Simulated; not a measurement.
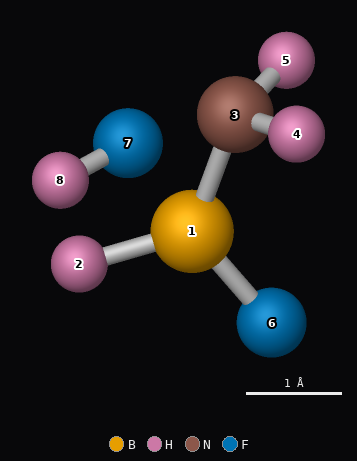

Fig. 1: The starting structure (ball-and-stick view, seen at a tilt; atoms are numbered from 1 in the order of the input).

BNH₄F₂: molecular dynamics (part 1 of 5)

System: BNH₄F₂.
Method: RKS PBE/def2-SVP.

It belongs to a series of runs on one base structure; here: dynamics from the highest image of the converged band. Figures and captions count atoms from 1; the log counts them from 0 in places.

## Input file
```yaml
crystal:
  periodic: [false, false, false]
  atoms:
    - { symbol: B, position_ang: [0.129951, -0.144442, 0.046245] }
    - { symbol: H, position_ang: [-0.060136, -0.340869, 1.252194] }
    - { symbol: "N", position_ang: [1.466525, -0.121765, -0.523906] }
    - { symbol: H, position_ang: [1.588163, -0.895301, -1.191853] }
    - { symbol: H, position_ang: [1.61695, 0.739072, -1.066599] }
    - { symbol: F, position_ang: [-0.989443, -0.197298, -0.697817] }
    - { symbol: F, position_ang: [0.11013, 1.993493, 0.753044] }
    - { symbol: H, position_ang: [0.05326, 1.369311, 1.464094] }
basis:
  gaussian: { orbitals: def2-SVP }
hamiltonian:
  xc: pbe
md:
  timestep: 0.5
  n_steps: 200
  ensemble: nve
  temperature: 100.0
  initial_velocities: maxwell_boltzmann
  seed: 10793
```

Launch command:
```bash
dft run input.yaml --threads 1 --pin off --max-ram 2048MiB --backend cpu --events-out ev --progress --plain --runs-dir out
```

## Output
```
Engine: dft, aarch64-unknown-linux-gnu
Functional definition: PBE
  parameter kappa = 0.804
  parameter beta = 0.06672455060314922
  exchange = pbe_x(kappa = kappa, mu = beta*pi^2/3)
  correlation = pbe_c(beta = beta)
854 factors; their error is unknown
mean field evaluation 1: about -7645.1236 eV, gradient 6.4e1 eV
mean field evaluation 2: about -7627.6356 eV, gradient 1.1e2 eV
mean field evaluation 4: about -7652.7588 eV, gradient 7.9e0 eV
mean field evaluation 8: about -7652.8582 eV, gradient 1.5e-1 eV
mean field evaluation 16: about -7652.8184 eV, gradient 5.8e-5 eV
mean field -7652.81837749 eV, -281.2358881062 hartree, gradient 5.7e-5 eV, S^2 0.000000; 0 other end points of the search recorded, 0 dependent functions left out
the calculation of the forces begins
reference -7652.81840717 eV, -281.2358891968 hartree; 17, 17 occupied and 59, 59 virtual orbitals, 854 factors
md step     0: t =     0.00 fs  T =   100.0 K  F+E_penalty+E_count = -7652.81837749 eV  E_kin = 0.077556 eV  conserved = -7652.74082149 eV  (26 SCF iters)
these checks for a lower state are left out or cut short: starts, cluster_reference, orbital_swaps, neighbouring_geometries, increment
854 factors; their error is unknown
mean field -7652.81697058 eV, -281.2358364032 hartree, gradient 2.5e-5 eV, S^2 0.000000; 0 other end points of the search recorded, 0 dependent functions left out
the calculation of the forces begins
reference -7652.81700022 eV, -281.2358374923 hartree; 17, 17 occupied and 59, 59 virtual orbitals, 854 factors
md step     1: t =     0.50 fs  T =    98.2 K  F+E_penalty+E_count = -7652.81697058 eV  E_kin = 0.076173 eV  conserved = -7652.74079748 eV  (29 SCF iters)
[... from here on the SCF iterations and repeated set-up lines of each step are left out, up to the last step ...]
md step     2: t =     1.00 fs  T =    93.5 K  F+E_penalty+E_count = -7652.81324347 eV  E_kin = 0.072510 eV  conserved = -7652.74073373 eV  (27 SCF iters)
md step     3: t =     1.50 fs  T =    87.1 K  F+E_penalty+E_count = -7652.80820082 eV  E_kin = 0.067547 eV  conserved = -7652.74065416 eV  (28 SCF iters)
md step     4: t =     2.00 fs  T =    80.6 K  F+E_penalty+E_count = -7652.80308585 eV  E_kin = 0.062495 eV  conserved = -7652.74059070 eV  (29 SCF iters)
md step     5: t =     2.50 fs  T =    75.2 K  F+E_penalty+E_count = -7652.79888896 eV  E_kin = 0.058322 eV  conserved = -7652.74056735 eV  (29 SCF iters)
md step     6: t =     3.00 fs  T =    71.4 K  F+E_penalty+E_count = -7652.79598020 eV  E_kin = 0.055393 eV  conserved = -7652.74058741 eV  (29 SCF iters)
md step     7: t =     3.50 fs  T =    68.9 K  F+E_penalty+E_count = -7652.79405789 eV  E_kin = 0.053425 eV  conserved = -7652.74063242 eV  (29 SCF iters)
md step     8: t =     4.00 fs  T =    66.7 K  F+E_penalty+E_count = -7652.79242797 eV  E_kin = 0.051754 eV  conserved = -7652.74067380 eV  (30 SCF iters)
md step     9: t =     4.50 fs  T =    64.2 K  F+E_penalty+E_count = -7652.79044151 eV  E_kin = 0.049753 eV  conserved = -7652.74068846 eV  (30 SCF iters)
md step    10: t =     5.00 fs  T =    60.8 K  F+E_penalty+E_count = -7652.78785519 eV  E_kin = 0.047186 eV  conserved = -7652.74066875 eV  (30 SCF iters)
md step    11: t =     5.50 fs  T =    57.2 K  F+E_penalty+E_count = -7652.78495828 eV  E_kin = 0.044335 eV  conserved = -7652.74062316 eV  (30 SCF iters)
md step    12: t =     6.00 fs  T =    54.0 K  F+E_penalty+E_count = -7652.78244985 eV  E_kin = 0.041880 eV  conserved = -7652.74056985 eV  (30 SCF iters)
md step    13: t =     6.50 fs  T =    52.4 K  F+E_penalty+E_count = -7652.78115801 eV  E_kin = 0.040629 eV  conserved = -7652.74052866 eV  (30 SCF iters)
md step    14: t =     7.00 fs  T =    53.1 K  F+E_penalty+E_count = -7652.78172707 eV  E_kin = 0.041213 eV  conserved = -7652.74051451 eV  (30 SCF iters)
md step    15: t =     7.50 fs  T =    56.5 K  F+E_penalty+E_count = -7652.78437933 eV  E_kin = 0.043846 eV  conserved = -7652.74053330 eV  (30 SCF iters)
md step    16: t =     8.00 fs  T =    62.2 K  F+E_penalty+E_count = -7652.78881715 eV  E_kin = 0.048236 eV  conserved = -7652.74058131 eV  (30 SCF iters)
md step    17: t =     8.50 fs  T =    69.2 K  F+E_penalty+E_count = -7652.79428472 eV  E_kin = 0.053639 eV  conserved = -7652.74064535 eV  (27 SCF iters)
md step    18: t =     9.00 fs  T =    76.2 K  F+E_penalty+E_count = -7652.79977658 eV  E_kin = 0.059070 eV  conserved = -7652.74070627 eV  (30 SCF iters)
md step    19: t =     9.50 fs  T =    82.0 K  F+E_penalty+E_count = -7652.80433995 eV  E_kin = 0.063596 eV  conserved = -7652.74074427 eV  (30 SCF iters)
md step    20: t =    10.00 fs  T =    85.9 K  F+E_penalty+E_count = -7652.80738405 eV  E_kin = 0.066638 eV  conserved = -7652.74074610 eV  (30 SCF iters)
md step    21: t =    10.50 fs  T =    87.9 K  F+E_penalty+E_count = -7652.80888219 eV  E_kin = 0.068170 eV  conserved = -7652.74071198 eV  (30 SCF iters)
md step    22: t =    11.00 fs  T =    88.6 K  F+E_penalty+E_count = -7652.80936108 eV  E_kin = 0.068703 eV  conserved = -7652.74065841 eV  (30 SCF iters)
md step    23: t =    11.50 fs  T =    89.0 K  F+E_penalty+E_count = -7652.80964289 eV  E_kin = 0.069030 eV  conserved = -7652.74061242 eV  (30 SCF iters)
md step    24: t =    12.00 fs  T =    90.0 K  F+E_penalty+E_count = -7652.81043143 eV  E_kin = 0.069833 eV  conserved = -7652.74059822 eV  (29 SCF iters)
md step    25: t =    12.50 fs  T =    92.0 K  F+E_penalty+E_count = -7652.81194615 eV  E_kin = 0.071323 eV  conserved = -7652.74062327 eV  (29 SCF iters)
md step    26: t =    13.00 fs  T =    94.3 K  F+E_penalty+E_count = -7652.81381061 eV  E_kin = 0.073137 eV  conserved = -7652.74067364 eV  (29 SCF iters)
md step    27: t =    13.50 fs  T =    96.1 K  F+E_penalty+E_count = -7652.81526487 eV  E_kin = 0.074543 eV  conserved = -7652.74072195 eV  (30 SCF iters)
md step    28: t =    14.00 fs  T =    96.5 K  F+E_penalty+E_count = -7652.81558171 eV  E_kin = 0.074839 eV  conserved = -7652.74074271 eV  (30 SCF iters)
md step    29: t =    14.50 fs  T =    95.1 K  F+E_penalty+E_count = -7652.81445875 eV  E_kin = 0.073734 eV  conserved = -7652.74072441 eV  (30 SCF iters)
md step    30: t =    15.00 fs  T =    92.2 K  F+E_penalty+E_count = -7652.81219953 eV  E_kin = 0.071527 eV  conserved = -7652.74067262 eV  (30 SCF iters)
md step    31: t =    15.50 fs  T =    89.0 K  F+E_penalty+E_count = -7652.80962973 eV  E_kin = 0.069024 eV  conserved = -7652.74060549 eV  (30 SCF iters)
md step    32: t =    16.00 fs  T =    86.7 K  F+E_penalty+E_count = -7652.80781755 eV  E_kin = 0.067273 eV  conserved = -7652.74054492 eV  (30 SCF iters)
md step    33: t =    16.50 fs  T =    86.7 K  F+E_penalty+E_count = -7652.80772823 eV  E_kin = 0.067219 eV  conserved = -7652.74050925 eV  (29 SCF iters)
md step    34: t =    17.00 fs  T =    89.5 K  F+E_penalty+E_count = -7652.80993264 eV  E_kin = 0.069425 eV  conserved = -7652.74050810 eV  (29 SCF iters)
md step    35: t =    17.50 fs  T =    95.3 K  F+E_penalty+E_count = -7652.81445179 eV  E_kin = 0.073911 eV  conserved = -7652.74054043 eV  (30 SCF iters)
md step    36: t =    18.00 fs  T =   103.4 K  F+E_penalty+E_count = -7652.82077235 eV  E_kin = 0.080177 eV  conserved = -7652.74059486 eV  (27 SCF iters)
md step    37: t =    18.50 fs  T =   112.7 K  F+E_penalty+E_count = -7652.82802796 eV  E_kin = 0.087376 eV  conserved = -7652.74065234 eV  (29 SCF iters)
md step    38: t =    19.00 fs  T =   122.0 K  F+E_penalty+E_count = -7652.83530117 eV  E_kin = 0.094610 eV  conserved = -7652.74069148 eV  (29 SCF iters)
md step    39: t =    19.50 fs  T =   130.6 K  F+E_penalty+E_count = -7652.84195860 eV  E_kin = 0.101262 eV  conserved = -7652.74069632 eV  (29 SCF iters)
md step    40: t =    20.00 fs  T =   138.3 K  F+E_penalty+E_count = -7652.84789625 eV  E_kin = 0.107232 eV  conserved = -7652.74066446 eV  (29 SCF iters)
md step    41: t =    20.50 fs  T =   145.7 K  F+E_penalty+E_count = -7652.85357178 eV  E_kin = 0.112961 eV  conserved = -7652.74061102 eV  (29 SCF iters)
md step    42: t =    21.00 fs  T =   153.7 K  F+E_penalty+E_count = -7652.85977007 eV  E_kin = 0.119206 eV  conserved = -7652.74056398 eV  (29 SCF iters)
md step    43: t =    21.50 fs  T =   163.3 K  F+E_penalty+E_count = -7652.86718187 eV  E_kin = 0.126632 eV  conserved = -7652.74054972 eV  (29 SCF iters)
md step    44: t =    22.00 fs  T =   174.6 K  F+E_penalty+E_count = -7652.87600899 eV  E_kin = 0.135431 eV  conserved = -7652.74057792 eV  (29 SCF iters)
md step    45: t =    22.50 fs  T =   187.2 K  F+E_penalty+E_count = -7652.88582445 eV  E_kin = 0.145189 eV  conserved = -7652.74063518 eV  (28 SCF iters)
md step    46: t =    23.00 fs  T =   200.0 K  F+E_penalty+E_count = -7652.89577896 eV  E_kin = 0.155086 eV  conserved = -7652.74069269 eV  (28 SCF iters)
md step    47: t =    23.50 fs  T =   211.9 K  F+E_penalty+E_count = -7652.90503767 eV  E_kin = 0.164315 eV  conserved = -7652.74072259 eV  (28 SCF iters)
md step    48: t =    24.00 fs  T =   222.4 K  F+E_penalty+E_count = -7652.91320596 eV  E_kin = 0.172495 eV  conserved = -7652.74071118 eV  (28 SCF iters)
md step    49: t =    24.50 fs  T =   231.9 K  F+E_penalty+E_count = -7652.92053993 eV  E_kin = 0.179877 eV  conserved = -7652.74066289 eV  (28 SCF iters)
md step    50: t =    25.00 fs  T =   241.5 K  F+E_penalty+E_count = -7652.92787666 eV  E_kin = 0.187281 eV  conserved = -7652.74059545 eV  (29 SCF iters)
md step    51: t =    25.50 fs  T =   252.5 K  F+E_penalty+E_count = -7652.93635471 eV  E_kin = 0.195824 eV  conserved = -7652.74053092 eV  (29 SCF iters)
md step    52: t =    26.00 fs  T =   266.4 K  F+E_penalty+E_count = -7652.94705894 eV  E_kin = 0.206571 eV  conserved = -7652.74048804 eV  (28 SCF iters)
md step    53: t =    26.50 fs  T =   284.0 K  F+E_penalty+E_count = -7652.96071516 eV  E_kin = 0.220238 eV  conserved = -7652.74047710 eV  (28 SCF iters)
md step    54: t =    27.00 fs  T =   305.6 K  F+E_penalty+E_count = -7652.97751785 eV  E_kin = 0.237020 eV  conserved = -7652.74049796 eV  (29 SCF iters)
md step    55: t =    27.50 fs  T =   330.8 K  F+E_penalty+E_count = -7652.99712515 eV  E_kin = 0.256584 eV  conserved = -7652.74054077 eV  (26 SCF iters)
md step    56: t =    28.00 fs  T =   358.7 K  F+E_penalty+E_count = -7653.01881238 eV  E_kin = 0.278224 eV  conserved = -7652.74058884 eV  (28 SCF iters)
md step    57: t =    28.50 fs  T =   388.3 K  F+E_penalty+E_count = -7653.04173618 eV  E_kin = 0.301112 eV  conserved = -7652.74062376 eV  (28 SCF iters)
md step    58: t =    29.00 fs  T =   418.5 K  F+E_penalty+E_count = -7653.06522450 eV  E_kin = 0.324591 eV  conserved = -7652.74063335 eV  (28 SCF iters)
md step    59: t =    29.50 fs  T =   449.2 K  F+E_penalty+E_count = -7653.08897624 eV  E_kin = 0.348358 eV  conserved = -7652.74061840 eV  (28 SCF iters)
md step    60: t =    30.00 fs  T =   480.3 K  F+E_penalty+E_count = -7653.11306745 eV  E_kin = 0.372472 eV  conserved = -7652.74059519 eV  (28 SCF iters)
md step    61: t =    30.50 fs  T =   512.1 K  F+E_penalty+E_count = -7653.13773123 eV  E_kin = 0.397142 eV  conserved = -7652.74058915 eV  (28 SCF iters)
md step    62: t =    31.00 fs  T =   544.6 K  F+E_penalty+E_count = -7653.16300639 eV  E_kin = 0.422385 eV  conserved = -7652.74062139 eV  (28 SCF iters)
md step    63: t =    31.50 fs  T =   577.3 K  F+E_penalty+E_count = -7653.18845338 eV  E_kin = 0.447758 eV  conserved = -7652.74069501 eV  (28 SCF iters)
md step    64: t =    32.00 fs  T =   609.0 K  F+E_penalty+E_count = -7653.21312912 eV  E_kin = 0.472338 eV  conserved = -7652.74079146 eV  (28 SCF iters)
md step    65: t =    32.50 fs  T =   638.2 K  F+E_penalty+E_count = -7653.23586765 eV  E_kin = 0.494988 eV  conserved = -7652.74087983 eV  (28 SCF iters)
md step    66: t =    33.00 fs  T =   663.8 K  F+E_penalty+E_count = -7653.25572750 eV  E_kin = 0.514795 eV  conserved = -7652.74093281 eV  (28 SCF iters)
md step    67: t =    33.50 fs  T =   685.2 K  F+E_penalty+E_count = -7653.27237512 eV  E_kin = 0.531437 eV  conserved = -7652.74093834 eV  (28 SCF iters)
md step    68: t =    34.00 fs  T =   703.1 K  F+E_penalty+E_count = -7653.28623091 eV  E_kin = 0.545328 eV  conserved = -7652.74090273 eV  (28 SCF iters)
md step    69: t =    34.50 fs  T =   718.8 K  F+E_penalty+E_count = -7653.29834038 eV  E_kin = 0.557496 eV  conserved = -7652.74084433 eV  (28 SCF iters)
md step    70: t =    35.00 fs  T =   734.0 K  F+E_penalty+E_count = -7653.31005741 eV  E_kin = 0.569272 eV  conserved = -7652.74078535 eV  (28 SCF iters)
md step    71: t =    35.50 fs  T =   750.3 K  F+E_penalty+E_count = -7653.32266814 eV  E_kin = 0.581923 eV  conserved = -7652.74074533 eV  (28 SCF iters)
md step    72: t =    36.00 fs  T =   768.9 K  F+E_penalty+E_count = -7653.33706574 eV  E_kin = 0.596330 eV  conserved = -7652.74073593 eV  (28 SCF iters)
md step    73: t =    36.50 fs  T =   790.1 K  F+E_penalty+E_count = -7653.35355027 eV  E_kin = 0.612791 eV  conserved = -7652.74075957 eV  (28 SCF iters)
md step    74: t =    37.00 fs  T =   813.6 K  F+E_penalty+E_count = -7653.37178356 eV  E_kin = 0.630974 eV  conserved = -7652.74080928 eV  (26 SCF iters)
md step    75: t =    37.50 fs  T =   838.1 K  F+E_penalty+E_count = -7653.39089994 eV  E_kin = 0.650029 eV  conserved = -7652.74087044 eV  (27 SCF iters)
md step    76: t =    38.00 fs  T =   862.4 K  F+E_penalty+E_count = -7653.40974653 eV  E_kin = 0.668822 eV  conserved = -7652.74092416 eV  (27 SCF iters)
md step    77: t =    38.50 fs  T =   884.8 K  F+E_penalty+E_count = -7653.42719596 eV  E_kin = 0.686242 eV  conserved = -7652.74095349 eV  (27 SCF iters)
md step    78: t =    39.00 fs  T =   904.5 K  F+E_penalty+E_count = -7653.44243699 eV  E_kin = 0.701487 eV  conserved = -7652.74095047 eV  (28 SCF iters)
md step    79: t =    39.50 fs  T =   920.9 K  F+E_penalty+E_count = -7653.45513194 eV  E_kin = 0.714210 eV  conserved = -7652.74092205 eV  (27 SCF iters)
md step    80: t =    40.00 fs  T =   934.1 K  F+E_penalty+E_count = -7653.46535691 eV  E_kin = 0.724468 eV  conserved = -7652.74088878 eV  (27 SCF iters)
md step    81: t =    40.50 fs  T =   944.4 K  F+E_penalty+E_count = -7653.47333924 eV  E_kin = 0.732464 eV  conserved = -7652.74087568 eV  (28 SCF iters)
md step    82: t =    41.00 fs  T =   951.9 K  F+E_penalty+E_count = -7653.47912611 eV  E_kin = 0.738229 eV  conserved = -7652.74089740 eV  (27 SCF iters)
md step    83: t =    41.50 fs  T =   956.0 K  F+E_penalty+E_count = -7653.48238688 eV  E_kin = 0.741437 eV  conserved = -7652.74094979 eV  (26 SCF iters)
md step    84: t =    42.00 fs  T =   956.0 K  F+E_penalty+E_count = -7653.48247806 eV  E_kin = 0.741467 eV  conserved = -7652.74101076 eV  (27 SCF iters)
md step    85: t =    42.50 fs  T =   951.2 K  F+E_penalty+E_count = -7653.47874447 eV  E_kin = 0.737691 eV  conserved = -7652.74105387 eV  (27 SCF iters)
md step    86: t =    43.00 fs  T =   941.0 K  F+E_penalty+E_count = -7653.47087906 eV  E_kin = 0.729818 eV  conserved = -7652.74106097 eV  (28 SCF iters)
md step    87: t =    43.50 fs  T =   925.9 K  F+E_penalty+E_count = -7653.45915342 eV  E_kin = 0.718124 eV  conserved = -7652.74102930 eV  (27 SCF iters)
md step    88: t =    44.00 fs  T =   907.0 K  F+E_penalty+E_count = -7653.44442006 eV  E_kin = 0.703450 eV  conserved = -7652.74096971 eV  (27 SCF iters)
md step    89: t =    44.50 fs  T =   885.8 K  F+E_penalty+E_count = -7653.42791091 eV  E_kin = 0.687011 eV  conserved = -7652.74090027 eV  (27 SCF iters)
md step    90: t =    45.00 fs  T =   864.0 K  F+E_penalty+E_count = -7653.41092731 eV  E_kin = 0.670087 eV  conserved = -7652.74083985 eV  (27 SCF iters)
md step    91: t =    45.50 fs  T =   842.9 K  F+E_penalty+E_count = -7653.39452548 eV  E_kin = 0.653723 eV  conserved = -7652.74080278 eV  (26 SCF iters)
md step    92: t =    46.00 fs  T =   823.3 K  F+E_penalty+E_count = -7653.37927984 eV  E_kin = 0.638484 eV  conserved = -7652.74079577 eV  (27 SCF iters)
md step    93: t =    46.50 fs  T =   805.0 K  F+E_penalty+E_count = -7653.36517511 eV  E_kin = 0.624359 eV  conserved = -7652.74081645 eV  (27 SCF iters)
md step    94: t =    47.00 fs  T =   787.6 K  F+E_penalty+E_count = -7653.35165281 eV  E_kin = 0.610800 eV  conserved = -7652.74085309 eV  (26 SCF iters)
md step    95: t =    47.50 fs  T =   769.7 K  F+E_penalty+E_count = -7653.33781440 eV  E_kin = 0.596928 eV  conserved = -7652.74088655 eV  (27 SCF iters)
md step    96: t =    48.00 fs  T =   750.2 K  F+E_penalty+E_count = -7653.32274572 eV  E_kin = 0.581850 eV  conserved = -7652.74089571 eV  (27 SCF iters)
md step    97: t =    48.50 fs  T =   728.5 K  F+E_penalty+E_count = -7653.30587456 eV  E_kin = 0.565008 eV  conserved = -7652.74086608 eV  (27 SCF iters)
md step    98: t =    49.00 fs  T =   704.6 K  F+E_penalty+E_count = -7653.28722805 eV  E_kin = 0.546430 eV  conserved = -7652.74079795 eV  (27 SCF iters)
md step    99: t =    49.50 fs  T =   679.2 K  F+E_penalty+E_count = -7653.26746159 eV  E_kin = 0.526752 eV  conserved = -7652.74070956 eV  (27 SCF iters)
md step   100: t =    50.00 fs  T =   653.7 K  F+E_penalty+E_count = -7653.24761277 eV  E_kin = 0.506982 eV  conserved = -7652.74063030 eV  (27 SCF iters)
md step   101: t =    50.50 fs  T =   629.3 K  F+E_penalty+E_count = -7653.22867844 eV  E_kin = 0.488092 eV  conserved = -7652.74058621 eV  (27 SCF iters)
md step   102: t =    51.00 fs  T =   606.8 K  F+E_penalty+E_count = -7653.21122753 eV  E_kin = 0.470641 eV  conserved = -7652.74058673 eV  (27 SCF iters)
md step   103: t =    51.50 fs  T =   586.2 K  F+E_penalty+E_count = -7653.19524966 eV  E_kin = 0.454629 eV  conserved = -7652.74062020 eV  (27 SCF iters)
md step   104: t =    52.00 fs  T =   566.9 K  F+E_penalty+E_count = -7653.18030268 eV  E_kin = 0.439640 eV  conserved = -7652.74066274 eV  (27 SCF iters)
md step   105: t =    52.50 fs  T =   548.2 K  F+E_penalty+E_count = -7653.16584457 eV  E_kin = 0.425153 eV  conserved = -7652.74069112 eV  (27 SCF iters)
md step   106: t =    53.00 fs  T =   529.8 K  F+E_penalty+E_count = -7653.15156011 eV  E_kin = 0.410867 eV  conserved = -7652.74069283 eV  (27 SCF iters)
md step   107: t =    53.50 fs  T =   511.7 K  F+E_penalty+E_count = -7653.13753342 eV  E_kin = 0.396864 eV  conserved = -7652.74066934 eV  (27 SCF iters)
md step   108: t =    54.00 fs  T =   494.6 K  F+E_penalty+E_count = -7653.12421908 eV  E_kin = 0.383587 eV  conserved = -7652.74063202 eV  (27 SCF iters)
md step   109: t =    54.50 fs  T =   479.2 K  F+E_penalty+E_count = -7653.11225817 eV  E_kin = 0.371661 eV  conserved = -7652.74059694 eV  (28 SCF iters)
md step   110: t =    55.00 fs  T =   466.3 K  F+E_penalty+E_count = -7653.10222357 eV  E_kin = 0.361644 eV  conserved = -7652.74057913 eV  (27 SCF iters)
md step   111: t =    55.50 fs  T =   456.2 K  F+E_penalty+E_count = -7653.09438664 eV  E_kin = 0.353799 eV  conserved = -7652.74058747 eV  (29 SCF iters)
md step   112: t =    56.00 fs  T =   448.7 K  F+E_penalty+E_count = -7653.08858428 eV  E_kin = 0.347963 eV  conserved = -7652.74062135 eV  (28 SCF iters)
md step   113: t =    56.50 fs  T =   443.0 K  F+E_penalty+E_count = -7653.08423875 eV  E_kin = 0.343569 eV  conserved = -7652.74066960 eV  (29 SCF iters)
md step   114: t =    57.00 fs  T =   438.2 K  F+E_penalty+E_count = -7653.08054436 eV  E_kin = 0.339832 eV  conserved = -7652.74071279 eV  (26 SCF iters)
```

Run time: the PBE/def2-SVP dynamics run behind this (8 atoms in its input) needed 5.7 min of wall time on one thread of Arm Neoverse V1, with a peak memory of 0.12 GiB. The host was shared, and the program was a development build.
